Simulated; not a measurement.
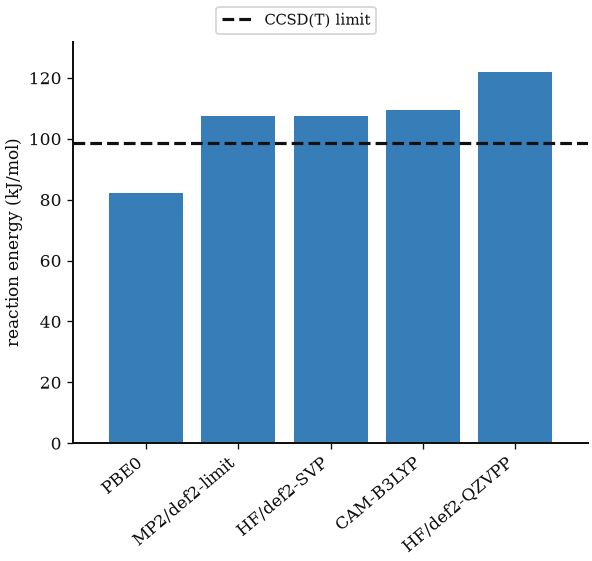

Electronic reaction energy of C₂H₈OSSi (CO[SiH2]SC) + AlNH₄ ([NH2][AlH2]) → CH₈AlNSSi (CS[SiH2][AlH][NH2]) + CH₄O (CO) (SMILES in brackets) at several levels (functionals in def2-TZVPP unless a basis is named), isolated molecules at PBE0-D4 triple-zeta geometries, minima by their frequencies, no zero-point or thermal terms. The line is frozen-core CCSD(T) at the basis limit (MP2 extrapolated from triple and quadruple zeta, plus CCSD(T) less MP2 in a smaller set). The distance of HF/def2-SVP to the limit includes basis error.

Which level comes closest to the line (CCSD(T) limit), and which misses most?

Answer. Closest MP2/def2-limit (107.5 kJ/mol), against 98.5 kJ/mol; farthest HF/def2-QZVPP (122.1 kJ/mol).

Give the values.

Answer.
```csv
level,kJ/mol,less CCSD(T) limit
PBE0,82.3,−16.2
MP2/def2-limit,107.5,9.0
HF/def2-SVP,107.6,9.1
CAM-B3LYP,109.6,11.1
HF/def2-QZVPP,122.1,23.6
CCSD(T) limit,98.5,0.0
```

Note: one conformer of each flexible molecule.
